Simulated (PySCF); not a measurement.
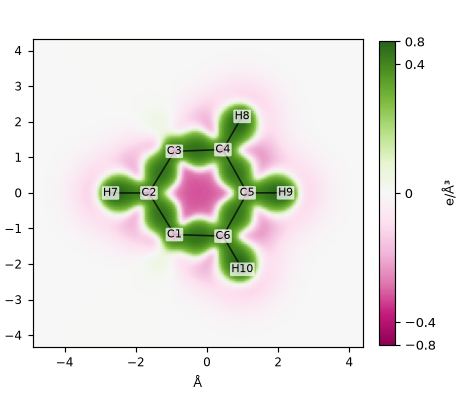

Figure 1: C$_{6}$H$_{4}$, triplet, SMILES `[c]1c[c]ccc1`. Deformation density (molecule less spherical, spin-averaged free atoms) in the molecular plane; colour scale in e/Å³, logarithmic beyond ±0.1; green: gain, pink: loss.

Method: TPSS/6-31G*; geometry: GFN2-xTB; program: PySCF. No frequency check shows the geometry to be a minimum. The stability of the open-shell solution wasn't checked. GFN2-xTB doesn't know the spin state, so this open-shell geometry is rough.

The calculation's input:

```python
import numpy as np
from pyscf import gto, scf, dft
from pyscf.scf import atom_ks, atom_hf
from scipy.linalg import block_diag

def solve(mol, dm0=None, hcore=None):
    mf = (dft.UKS if mol.spin else dft.RKS)(mol, xc='tpss')
    mf.grids.level = 3
    mf = mf.density_fit(auxbasis='def2-universal-jkfit')
    mf.conv_tol, mf.max_cycle = 1e-8, 80
    if hcore is not None:
        mf.get_hcore = lambda *args: hcore
    mf.kernel(dm0)
    if not mf.converged:
        mf = mf.newton().run(mf.mo_coeff, mf.mo_occ, max_cycle=30)
    assert mf.converged, 'SCF not converged'
    return mf

mol = gto.M(atom='''
C      0.73474     1.17225     0.00000
C      1.45272     0.00319     0.00000
C      0.74077    -1.16843     0.00000
C     -0.62458    -1.21692     0.00000
C     -1.30734    -0.00285     0.00000
C     -0.63085     1.21369     0.00000
H      2.53406     0.00543     0.00000
H     -1.16375    -2.15193     0.00000
H     -2.38824    -0.00500     0.00000
H     -1.17483     2.14591     0.00000
''', basis='6-31g*', charge=0, spin=2, verbose=4)
mf = solve(mol)
mf.analyze()
# spherically averaged free atoms, for the promolecule
atm = atom_ks.get_atm_nrks(mol, xc='tpss')
pro = block_diag(*[(atm[a[0]][2] * atm[a[0]][3]) @ atm[a[0]][2].T for a in mol._atom])
np.savez('result.npz', e=mf.e_tot, c=mf.mo_coeff, occ=mf.mo_occ, eps=mf.mo_energy, pro=pro, dip=mf.dip_moment(verbose=0), s2=mf.spin_square()[0])
```

Run with:

```sh
OMP_NUM_THREADS=1 python input.py
```

The run took 47 s on 1 thread of Arm Neoverse V1, on a shared host, peak memory 0.48 GiB.

Partitions, critical points and surface values were worked out afterwards from this run's density.

Question: How much density has each bond in this plane gained at its critical point, relative to the free atoms?

Answer: C4–H8 and C6–H10: +0.66 e/Å³ at the bond critical point (bond length 1.08 Å, Mayer order 0.9). C5–H9: +0.65 e/Å³ at the bond critical point (bond length 1.08 Å, Mayer order 0.9). C2–H7: +0.64 e/Å³ at the bond critical point (bond length 1.08 Å, Mayer order 0.9). C3–C4 and C1–C6: +0.60 e/Å³ at the bond critical point (bond length 1.37 Å, Mayer order 1.5). C2–C3 and C1–C2: +0.59 e/Å³ at the bond critical point (bond length 1.37 Å, Mayer order 1.4). C5–C6 and C4–C5: +0.56 e/Å³ at the bond critical point (bond length 1.39 Å, Mayer order 1.4). In all, 2.0 electrons gather in the regions of gain relative to the promolecule.
